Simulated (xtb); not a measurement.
**GFN0-xTB run of CH5BClGaO (SMILES CO[B](Cl)[GaH2])**

What is the energy change on altering one bond length of CH5BClGaO at GFN0-xTB? 

The calculation is run with xtb 6.7.1.

19 further runs of the same task are left out: 19 set aside as unsound or not needed.

## (1) Starting point

CH5BClGaO has 10 atoms, charge 0, and is taken as a singlet. As SMILES, `CO[B](Cl)[GaH2]`. Geometry: a GFN2-xTB relaxation, a rough one for these elements and not checked as a minimum. This is one conformer, not always the lowest.

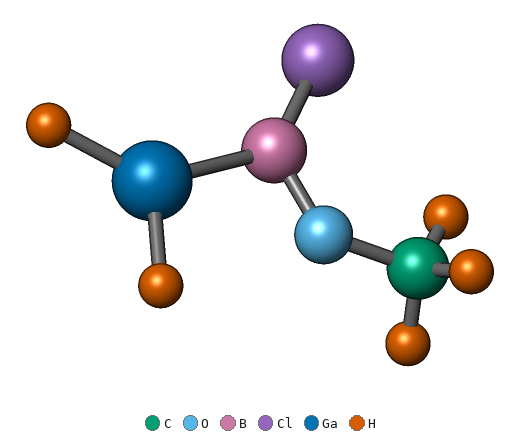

The structure, seen from a chosen angle (carbon teal, oxygen blue, boron pink, chlorine purple, gallium blue, hydrogen orange).

## (2) Energy and forces at GFN0-xTB

Contents of geom.xyz:

```xyz
10
CH5BClGaO
C     -0.41312000    -1.59081000     0.67034000
O     -0.09394000    -0.25954000     0.29034000
B      0.18617000     0.21518000    -0.91931000
Cl     0.21285000    -0.75657000    -2.34081000
Ga     0.47028000     2.18014000    -0.30084000
H      0.37630000    -1.96066000     1.32619000
H     -1.35668000    -1.57209000     1.21633000
H     -0.49818000    -2.23087000    -0.20969000
H      0.25737000     2.39447000     1.26362000
H      0.85894000     3.58075000    -0.99617000
```

Launch:

```
$ xtb --gfn0 --grad -- geom.xyz > geom.out 2> xtb.err
```

Standard output:

```text
* xtb version 6.7.1
[...]
[WARNING] Please study the warnings concerning your input carefully
-1- prog_main_parseArguments: The use of '--gfn0' is discouraged, please use '--gfn 0' next time
########################################################################
[...]
          :  # basis functions                  42          :
[...]
          :  # electrons                        28          :
[...]
 Zeroth order Hamiltonian       ...        0 min,  0.000 sec ( 12.806%)
[...]
         ::                     SUMMARY                     ::
         :::::::::::::::::::::::::::::::::::::::::::::::::::::
         :: total energy             -15.021708202009 Eh    ::
         :: gradient norm              0.037659560794 Eh/a0 ::
         :: HOMO-LUMO gap              3.613233613418 eV    ::
         ::.................................................::
         :: H0 energy                -15.045123040271 Eh    ::
         :: repulsion energy           0.101750386494 Eh    ::
         :: electrostat energy        -0.056888871433 Eh    ::
         :: -> Gsolv                   0.000000000000 Eh    ::
         ::    -> Gsasa                0.000000000000 Eh    ::
         ::    -> Gshift               0.000000000000 Eh    ::
         :: dispersion energy         -0.002638632762 Eh    ::
         :: short-range corr.         -0.018808044037 Eh    ::
         :: add. restraining           0.000000000000 Eh    ::
         :: total charge               0.000000000000 e     ::
         :::::::::::::::::::::::::::::::::::::::::::::::::::::
[...]
        14        2.0000           -0.3658909              -9.9564 (HOMO)
        15                         -0.2331070              -6.3432 (LUMO)
[...]
     #   Z          covCN         q      C6AA      α(0)
     1   6          3.630    -0.093    25.312     7.321
     2   8          1.746    -0.333    19.419     5.963
     3   5          2.537     0.033    37.006    10.140
     4  17          0.829    -0.250   104.981    15.662
     5  31          2.799     0.497   240.703    33.975
     6   1          0.924     0.083     1.952     2.185
     7   1          0.924     0.081     1.967     2.193
     8   1          0.924     0.110     1.693     2.035
     9   1          0.892    -0.053     4.166     3.194
    10   1          0.884    -0.075     4.775     3.420
[...]
          | TOTAL ENERGY              -15.021708202009 Eh   |
          | GRADIENT NORM               0.037659560794 Eh/α |
          | HOMO-LUMO GAP               3.613233613418 eV   |
           -------------------------------------------------
[...]
```

Standard error:

```text
normal termination of xtb
```

It took 0.03 s on 1 thread of Arm Neoverse N1, shared host.

## (3) The distorted shape at the same level

Contents of .CHRG:

```
0
```

Contents of .UHF:

```
0
```

Contents of in.coord:

```
$coord angs
    -1.0446840    -1.2949170     0.1456360  C
    -0.7255040     0.0363530    -0.2343640  O
    -0.4453940     0.5110730    -1.4440140  B
    -0.4187140    -0.4606770    -2.8655140  Cl
    -0.1612840     2.4760330    -0.8255440  Ga
     0.3763000    -1.9606600     1.3261900  H
    -1.9882440    -1.2761970     0.6916260  H
    -1.1297440    -1.9349770    -0.7343940  H
    -0.3741940     2.6903630     0.7389160  H
     0.2273760     3.8766430    -1.5208740  H
$end
```

Launch:

```
$ xtb in.coord --gfn 0 --grad > out.txt 2> xtb.err
```

Standard output:

```text
* xtb version 6.7.1
[...]
          :  # basis functions                  42          :
[...]
          :  # electrons                        28          :
[...]
 Zeroth order Hamiltonian       ...        0 min,  0.001 sec ( 14.835%)
[...]
         ::                     SUMMARY                     ::
         :::::::::::::::::::::::::::::::::::::::::::::::::::::
         :: total energy             -14.925490806934 Eh    ::
         :: gradient norm              0.116666077863 Eh/a0 ::
         :: HOMO-LUMO gap              1.027555878268 eV    ::
         ::.................................................::
         :: H0 energy                -14.929526106090 Eh    ::
         :: repulsion energy           0.082925893640 Eh    ::
         :: electrostat energy        -0.056747486360 Eh    ::
         :: -> Gsolv                   0.000000000000 Eh    ::
         ::    -> Gsasa                0.000000000000 Eh    ::
         ::    -> Gshift               0.000000000000 Eh    ::
         :: dispersion energy         -0.002847249758 Eh    ::
         :: short-range corr.         -0.019295858366 Eh    ::
         :: add. restraining           0.000000000000 Eh    ::
         :: total charge              -0.000000000000 e     ::
         :::::::::::::::::::::::::::::::::::::::::::::::::::::
[...]
        14        2.0000           -0.3665563              -9.9745 (HOMO)
        15                         -0.3287944              -8.9469 (LUMO)
[...]
     #   Z          covCN         q      C6AA      α(0)
     1   6          2.706    -0.155    33.750     9.478
     2   8          1.746    -0.294    18.723     5.855
     3   5          2.537     0.030    37.103    10.153
     4  17          0.829    -0.246   104.826    15.650
     5  31          2.799     0.501   240.581    33.966
     6   1          0.000     0.022     6.718     4.739
     7   1          0.924     0.117     1.636     2.000
     8   1          0.924     0.146     1.418     1.862
     9   1          0.892    -0.050     4.104     3.170
    10   1          0.884    -0.072     4.703     3.395
[...]
          | TOTAL ENERGY              -14.925490806934 Eh   |
          | GRADIENT NORM               0.116666077863 Eh/α |
          | HOMO-LUMO GAP               1.027555878268 eV   |
           -------------------------------------------------
[...]
```

Standard error:

```text
normal termination of xtb
```

Run time: 0.034 s. Hardware: 1 thread of Arm Neoverse N1, shared host.

## (4) Outcome

Level: GFN0-xTB.

```
                                                         quantity         value
                                        first shape: total energy  -15.02171 Eh
                                       first shape: dipole moment        3.91 D
                                         first shape: HOMO energy      -9.96 eV
                                         first shape: LUMO energy      -6.34 eV
                                       first shape: HOMO–LUMO gap       3.61 eV
                                   first shape: dispersion energy  -6.93 kJ/mol
                            first shape: largest force on an atom    1.090 eV/Å
                      first shape: mean polarisability (D4 model)    86.1 bohr³
                                    distorted shape: total energy  -14.92549 Eh
                                   distorted shape: dipole moment        5.49 D
                                     distorted shape: HOMO energy      -9.97 eV
                                     distorted shape: LUMO energy      -8.95 eV
                                   distorted shape: HOMO–LUMO gap       1.03 eV
                               distorted shape: dispersion energy  -7.48 kJ/mol
                        distorted shape: largest force on an atom    4.357 eV/Å
                  distorted shape: mean polarisability (D4 model)    90.3 bohr³
energy change with the C1–H6 bond stretched from 1.091 to 1.964 Å      2.618 eV
```

What this shows: With the C1–H6 bond stretched from 1.091 to 1.964 Å the energy rises by 2.62 eV (253 kJ/mol). The first shape isn't relaxed at this level, so the change isn't measured from a minimum. The largest force (first shape) is 1.09 eV/Å: the shape isn't a stationary point for this species at this level.
